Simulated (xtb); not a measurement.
Energy and gradient calculation, with input and output: C$_{3}$H$_{8}$GeO

- system: C$_{3}$H$_{8}$GeO, multiplicity 3
- method: GFN0-xTB (xtb 6.7.1)

The geometry is that of the parent species in another charge or spin state. The geometry comes from this level: GFN2-xTB.

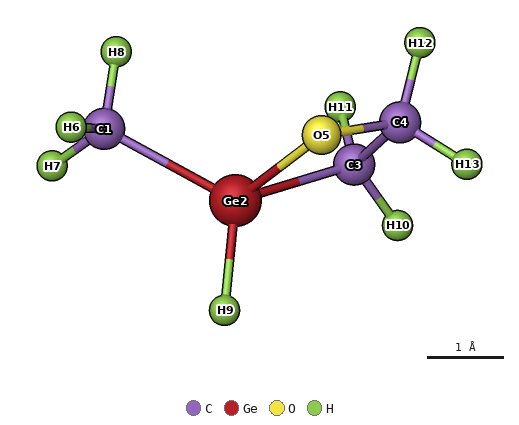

The structure as given in the input (ball-and-stick view, seen at a tilt; atoms are numbered from 1 in the order of the input). Sticks mark near contacts. Bond lengths as drawn: C–C 1.53 Å, C–Ge 1.99 to 2.00 Å, C–H 1.08 to 1.09 Å, C–O 1.43 Å, Ge–H 1.53 Å and Ge–O 1.82 Å.

## Input file (in.coord)
```
$coord angs
    -2.2092800    -0.1040000     0.1127000  C
    -0.3282000    -0.2288100     0.7353200  Ge
     1.2025200    -0.7189300    -0.4517900  C
     1.6009900     0.7575200    -0.3491400  C
     0.5458800     1.3382700     0.4186500  O
    -2.7120800     0.6904700     0.6565900  H
    -2.7428500    -1.0343700     0.2740700  H
    -2.2249500     0.1383100    -0.9464800  H
    -0.2225100    -0.5801000     2.2218500  H
     1.9516200    -1.4041100    -0.0650000  H
     0.9277800    -1.0148000    -1.4615100  H
     1.6598200     1.2605700    -1.3170600  H
     2.5512600     0.8999800     0.1718100  H
$end
```

Hardware: 1 thread of Intel Xeon (Sapphire Rapids), 16 GiB of memory available, shared host.

Launch command:
```bash
xtb in.coord --uhf 2 --gfn 0 --json --grad > run.log 2> xtb.err
```

## The program's output
```
* xtb version 6.7.1
   ID    Z sym.   atoms
    1    6 C      1, 3, 4
    2   32 Ge     2
    3    8 O      5
    4    1 H      6-13

           -------------------------------------------------
          |                Calculation Setup                |
           -------------------------------------------------

          program call               : xtb in.coord --uhf 2 --gfn 0 --json --grad
          coordinate file            : in.coord
          omp threads                :                     1

molecular fragmentation (1/2 indicates fragments):
1111111121111
# atoms in fragment 1/2:    12     1
 fragment masses (1/2) :      131.71        1.01
CMA distance (Bohr)    :   3.689
constraining FC (au)   :  0.0500

           -------------------------------------------------
          |                 G F N 0 - x T B                 |
           -------------------------------------------------

      * Hamiltonian:
        H0-scaling (s, p, d)           2.000000    2.486800    2.270000
        zeta-weighting                 1.000000
      * Dispersion:
        s8                             2.850000
        a1                             0.800000
        a2                             4.600000
        s9                             0.000000
      * Repulsion:
        kExp                           1.500000
        rExp                           1.000000
      * Coulomb:
        alpha                          0.000000
        third order                    atomic
        anisotropic                    false
      * Polar bond correction:
        rad-shift                      0.053700
        strength                      -0.012900
        en-exp                         3.484700
        en-scale                       0.509700

          ...................................................
          :                      SETUP                      :
          :.................................................:
          :  # basis functions                  42          :
          :  # atomic orbitals                  41          :
          :  # shells                           27          :
          :  # electrons                        30          :
          :  electronic temp.          300.0000000     K    :
          :  accuracy                    1.0000000          :
          :  -> integral cutoff          0.2500000E+02      :
          :  -> integral neglect         0.1000000E-07      :
          ...................................................
  Checking positiv definite overlap ...  done.

         #    Occupation            Energy/Eh            Energy/eV
      -------------------------------------------------------------
         1        2.0000           -0.6837198             -18.6050
       ...           ...                  ...                  ...
        10        2.0000           -0.5082312             -13.8297
        11        2.0000           -0.5059015             -13.7663
        12        2.0000           -0.4742874             -12.9060
        13        2.0000           -0.4398796             -11.9697
        14        1.9935           -0.4260537             -11.5935
        15        1.0065           -0.4164916             -11.3333
        16        1.0000           -0.2092162              -5.6931 (HOMO)
        17                         -0.1689263              -4.5967 (LUMO)
        18                         -0.1445484              -3.9334
        19                         -0.1415170              -3.8509
        20                         -0.1326617              -3.6099
        21                         -0.1268577              -3.4520
       ...                                ...                  ...
        41                          1.4357280              39.0681
      -------------------------------------------------------------
                  HL-Gap            0.0402899 Eh            1.0963 eV
             Fermi-level            0.0000000 Eh            0.0000 eV

 EHT (total)                   0 d,  0 h,  0 min,  0.003 sec
 EHT setup                      ...        0 min,  0.000 sec (  1.748%)
 Coordination number            ...        0 min,  0.000 sec (  0.786%)
 EEQ model density              ...        0 min,  0.000 sec (  1.125%)
 D4 Dispersion                  ...        0 min,  0.000 sec (  3.562%)
 Integral evaluation            ...        0 min,  0.001 sec ( 27.084%)
 Cholesky factorization         ...        0 min,  0.000 sec (  0.954%)
 Zeroth order Hamiltonian       ...        0 min,  0.000 sec ( 10.843%)
 Gradient calculation           ...        0 min,  0.002 sec ( 49.931%)

         :::::::::::::::::::::::::::::::::::::::::::::::::::::
         ::                     SUMMARY                     ::
         :::::::::::::::::::::::::::::::::::::::::::::::::::::
         :: total energy             -15.856339339971 Eh    ::
         :: gradient norm              0.134435360418 Eh/a0 ::
         :: HOMO-LUMO gap              1.096343101892 eV    ::
         ::.................................................::
         :: H0 energy                -15.881683394569 Eh    ::
         :: repulsion energy           0.176660155187 Eh    ::
         :: electrostat energy        -0.135604508441 Eh    ::
         :: -> Gsolv                   0.000000000000 Eh    ::
         ::    -> Gsasa                0.000000000000 Eh    ::
         ::    -> Gshift               0.000000000000 Eh    ::
         :: dispersion energy         -0.003241434289 Eh    ::
         :: short-range corr.         -0.012470157860 Eh    ::
         :: add. restraining           0.000000000000 Eh    ::
         :: total charge              -0.000000000000 e     ::
         :::::::::::::::::::::::::::::::::::::::::::::::::::::

           -------------------------------------------------
          |                Property Printout                |
           -------------------------------------------------

    * Orbital Energies and Occupations

         #    Occupation            Energy/Eh            Energy/eV
      -------------------------------------------------------------
         1        2.0000           -0.6837198             -18.6050
       ...           ...                  ...                  ...
         4        2.0000           -0.6098628             -16.5952
         5        2.0000           -0.5806374             -15.7999
         6        2.0000           -0.5601055             -15.2412
         7        2.0000           -0.5354440             -14.5702
         8        2.0000           -0.5296723             -14.4131
         9        2.0000           -0.5276689             -14.3586
        10        2.0000           -0.5082312             -13.8297
        11        2.0000           -0.5059015             -13.7663
        12        2.0000           -0.4742874             -12.9060
        13        2.0000           -0.4398796             -11.9697
        14        1.9935           -0.4260537             -11.5935
        15        1.0065           -0.4164916             -11.3333
        16        1.0000           -0.2092162              -5.6931 (HOMO)
        17                         -0.1689263              -4.5967 (LUMO)
        18                         -0.1445484              -3.9334
        19                         -0.1415170              -3.8509
        20                         -0.1326617              -3.6099
        21                         -0.1268577              -3.4520
        22                         -0.1154324              -3.1411
        23                         -0.0957577              -2.6057
        24                         -0.0719969              -1.9591
        25                         -0.0553930              -1.5073
        26                         -0.0226239              -0.6156
        27                         -0.0199539              -0.5430
       ...                                ...                  ...
        41                          1.4357280              39.0681
      -------------------------------------------------------------
                  HL-Gap            0.0402899 Eh            1.0963 eV
             Fermi-level            0.0000000 Eh            0.0000 eV

     #   Z          covCN         q      C6AA      α(0)
     1   6 C        3.659    -0.712    44.221     9.649
     2  32 Ge       3.968     0.720   171.805    23.367
     3   6 C        3.708    -0.519    36.613     8.750
     4   6 C        4.170     0.235    18.944     6.259
     5   8 O        1.624    -0.509    22.925     6.476
     6   1 H        0.925     0.195     1.126     1.660
     7   1 H        0.925     0.175     1.234     1.737
     8   1 H        0.925     0.192     1.138     1.668
     9   1 H        0.930    -0.112     6.009     3.833
    10   1 H        0.925     0.139     1.467     1.894
    11   1 H        0.925     0.142     1.450     1.883
    12   1 H        0.924     0.028     2.616     2.529
    13   1 H        0.924     0.025     2.658     2.549

 Mol. C6AA /au·bohr⁶  :       2122.268700
 Mol. C8AA /au·bohr⁸  :      76673.632995
 Mol. α(0) /au        :         72.252894

Wiberg/Mayer (AO) data.
largest (>0.10) Wiberg bond orders for each atom

 ---------------------------------------------------------------------------
     #   Z sym  total        # sym  WBO       # sym  WBO       # sym  WBO
 ---------------------------------------------------------------------------
     1   6 C    3.952 --     7 H    0.949     6 H    0.949     8 H    0.943
                             2 Ge   0.930
     2  32 Ge   3.674 --     1 C    0.930     9 H    0.862     3 C    0.774
                             5 O    0.753     7 H    0.105
     3   6 C    3.879 --     4 C    1.017    10 H    0.955    11 H    0.950
                             2 Ge   0.774
     4   6 C    3.959 --     5 O    1.018     3 C    1.017    12 H    0.930
                            13 H    0.915
     5   8 O    2.139 --     4 C    1.018     2 Ge   0.753
     6   1 H    1.000 --     1 C    0.949
     7   1 H    1.088 --     1 C    0.949     2 Ge   0.105
     8   1 H    0.988 --     1 C    0.943
     9   1 H    1.000 --     2 Ge   0.862
    10   1 H    1.008 --     3 C    0.955
    11   1 H    1.005 --     3 C    0.950
    12   1 H    0.997 --     4 C    0.930
    13   1 H    0.992 --     4 C    0.915
 ---------------------------------------------------------------------------

Topologies differ in total number of bonds
Writing topology from bond orders to xtbtopo.mol

 dipole moment from electron density (au)
     X       Y       Z
   1.2051   2.4347  -0.5709  total (Debye):    7.056

           -------------------------------------------------
          | TOTAL ENERGY              -15.856339339971 Eh   |
          | GRADIENT NORM               0.134435360418 Eh/α |
          | HOMO-LUMO GAP               1.096343101892 eV   |
           -------------------------------------------------

------------------------------------------------------------------------
------------------------------------------------------------------------
 total:
 *  cpu-time:     0 d,  0 h,  0 min,  0.011 sec
 * ratio c/w:     0.999 speedup
 SCF:
 *  cpu-time:     0 d,  0 h,  0 min,  0.003 sec
 * ratio c/w:     0.996 speedup
```

## Standard error
```
normal termination of xtb
```

## Key numbers

| quantity | value |
| --- | --- |
| outcome | converged |
| electrons treated | 30 |
| total energy | −15.856339 hartree |
| dispersion energy | −0.003241 hartree |
| basis functions | 42 |
| largest force | 5.544 eV/Å |
| dipole moment | 7.06 D |
| peak memory | 0.071 GiB |
